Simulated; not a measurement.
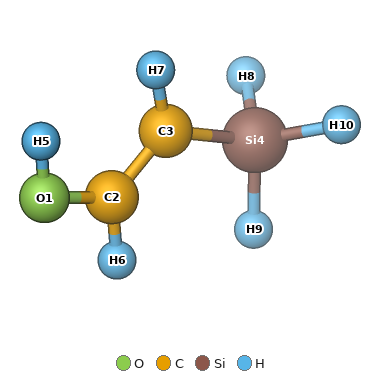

The system is C₂H₆OSi, SMILES OC=C[SiH3]; the picture shows the reference structure. 
- First axis: dihedral O1–C2–C3–Si4. Second axis: dihedral H5–O1–C2–C3.
- Nothing is relaxed (all other coordinates rigid).
- The grid has 8 × 8 points.
- Points are written as (first, second).
- All energies are given in kJ/mol relative to the lowest grid point.
- Energies and slopes of some neighbouring points disagree (a jump in structure or state, or too coarse a mesh). The dihedral twists a double bond; near 90° a spin-restricted reference is unreliable.
- All numbers below come from an electronic-structure code, RKS r2SCAN-D4/def2-TZVP.

Its coordinates:

```yaml
atoms:
  - { symbol: O, position_ang: [-0.9572, 2.1643, -0.7930] }
  - { symbol: C, position_ang: [-0.3517, 1.1857, -0.0809] }
  - { symbol: C, position_ang: [-0.1827, -0.0909, -0.4457] }
  - { symbol: Si, position_ang: [0.6684, -1.3134, 0.6410] }
  - { symbol: H, position_ang: [-1.2606, 1.7942, -1.6338] }
  - { symbol: H, position_ang: [-0.0020, 1.5796, 0.8689] }
  - { symbol: H, position_ang: [-0.5664, -0.4002, -1.4190] }
  - { symbol: H, position_ang: [-0.2218, -2.4539, 0.9897] }
  - { symbol: H, position_ang: [1.0843, -0.6267, 1.8921] }
  - { symbol: H, position_ang: [1.8727, -1.8898, -0.0163] }
```

Range: dihedral O1–C2–C3–Si4 from −180 to 135°; dihedral H5–O1–C2–C3 from −180 to 135°.

> Predict the map.

The lowest grid point is at (−180°, 0°). Some other grid points that lie below all their computed neighbours, which need not make them true minima: (0°, 0°) (3.3 kJ/mol higher); (−180°, −180°) (11 kJ/mol higher); (0°, −180°) (17 kJ/mol higher). The highest grid point, (−90°, −90°), lies 350 kJ/mol above the lowest.

| dihedral H5–O1–C2–C3 ↓, dihedral O1–C2–C3–Si4 → | −180 | −135 | −90 | −45 | 0 | 45 | 90 | 135 |
| --- | --- | --- | --- | --- | --- | --- | --- | --- |
| 135 | 22 | 121 | 302 | 102 | 28 | 124 | 306 | 104 |
| 90 | 36 | 137 | 347 | 124 | 41 | 138 | 350 | 125 |
| 45 | 18 | 107 | 292 | 103 | 23 | 105 | 292 | 104 |
| 0 | 0 | 81 | 243 | 81 | 3 | 81 | 243 | 81 |
| −45 | 18 | 104 | 292 | 105 | 23 | 103 | 292 | 107 |
| −90 | 36 | 125 | 350 | 138 | 41 | 124 | 347 | 137 |
| −135 | 22 | 104 | 306 | 124 | 28 | 102 | 302 | 121 |
| −180 | 11 | 95 | 266 | 97 | 17 | 97 | 266 | 95 |

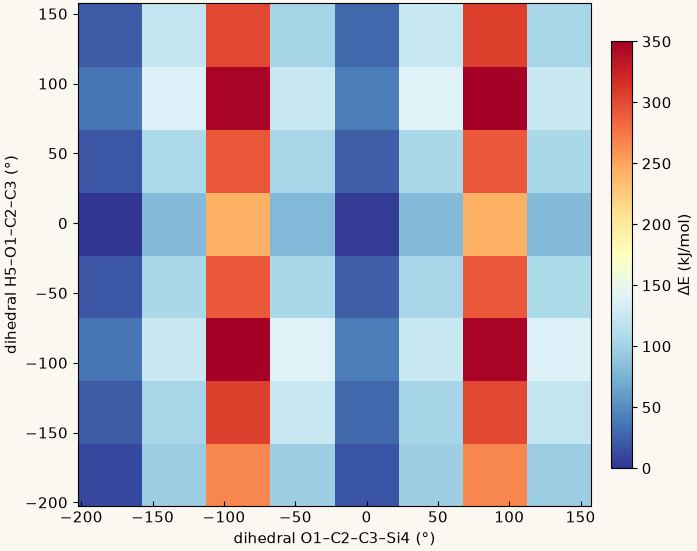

Drawn: one coloured cell a grid point.

The whole map (64 points run) took 10 min on 1 thread of Arm Neoverse V2 (shared host).
